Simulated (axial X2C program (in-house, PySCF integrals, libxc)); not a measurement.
Relativistic diatomic calculation for LrNa⁻

System: LrNa⁻, single determinant with Ω = 1/2. The distance is the PBE0 minimum at charge −1.
Method: expectation values, HF and Kohn-Sham, two-component X2C with atomic mean-field Coulomb and Gaunt terms, Lr dyall-cv3z, Na dyall-av3z (cores contracted) (axial X2C program (in-house, PySCF integrals, libxc)).

### Log
```
two-component X2C + atomic mean field  PBE0
basis functions 291  fitting functions 1363  grid points 5092
iter        total energy     max residual
   1     -37817.966189641     3.06e-06
   2     -37817.966189642     3.78e-06
converged
one-electron -51399.64468464  Coulomb 14093.87124174  exact exchange -152.32499678  xc functional -468.79174321  nuclear repulsion 154.84446797  atomic mean-field constant -45.92047473
```

### Expectation values by level of theory

| quantity | PBE0 | HF | B3LYP | TPSSh | PBE50 |
| --- | --- | --- | --- | --- | --- |
| effective field for an electron dipole moment (GV/cm) | 62.8 | 108 | 57.8 | 54.3 | 86.4 |
| field gradient at the first nucleus (a.u.) | −2.72 | −4.66 | −2.88 | −2.69 | −3.42 |
| field gradient at the second nucleus (a.u.) | −0.0489 | −0.122 | −0.0267 | −0.0577 | −0.0630 |
| A∥/gI, first nucleus (MHz) | 6760 | 8230 | 5440 | 6270 | 7100 |
| A∥/gI, second nucleus (MHz) | 68.5 | 34.1 | 56.3 | 65.7 | 80.0 |

Each column comes from one determinant, in a basis with contracted cores. The levels disagree widely: A∥/gI at the second nucleus runs from 34.1 to 80.0 MHz. They may not all have settled in the same state, and these values aren't reliable properties of the molecule.

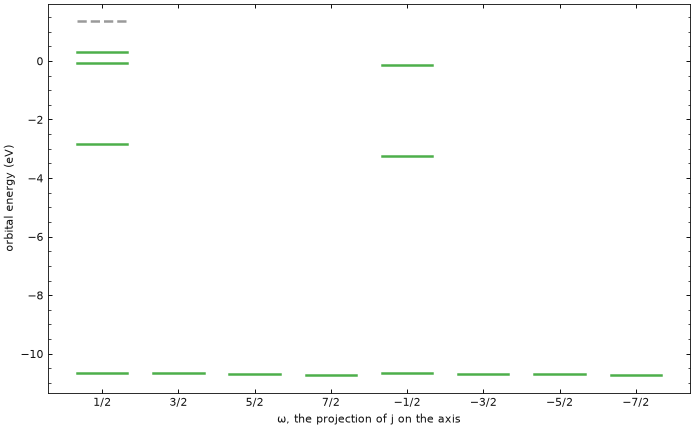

*Orbital energies (PBE0) near the frontier at 3.87 Å, filled (solid) and empty (dashed).*

The highest filled spinor (1/2; 53 % Lr p, 16 % Lr d) lies at 0.32 eV, the lowest empty one (1/2; 74 % Na p, 22 % Na s) at 1.36 eV. A filled level above zero is held only by the finite basis .

### Input
```
{"zs": [103, 11], "q": -1, "bas": ["dyall-cv3z", "dyall-av3z"], "r0": 3.16, "levels": ["PBE0", "HF", "B3LYP", "TPSSh", "PBE50"], "nst": 2}
```

The line is the task of a batch: nuclear charges, charge, bases, the levels to run, a first guess of the distance and further settings. This report covers the levels named above. The log is that of the reference distance, started from orbitals converged before.

The run was one of a batch that the task file lists, launched with:
```bash
python <driver script> task.json out
```

### Results in brief

- outcome: converged; the levels of theory disagree widely; a filled level lies above zero
- hardware: 1 thread of Arm Neoverse N1, 60 GiB of memory available, shared host
- wall time: 36 s
- peak memory: 0.65 GiB

### Remarks

The highest filled level (PBE0, up to 0.32 eV) lies above zero. That is common for anions, where the functional's self-interaction leaves the outer electrons unbound; only the finite basis holds them, so such levels depend on it.
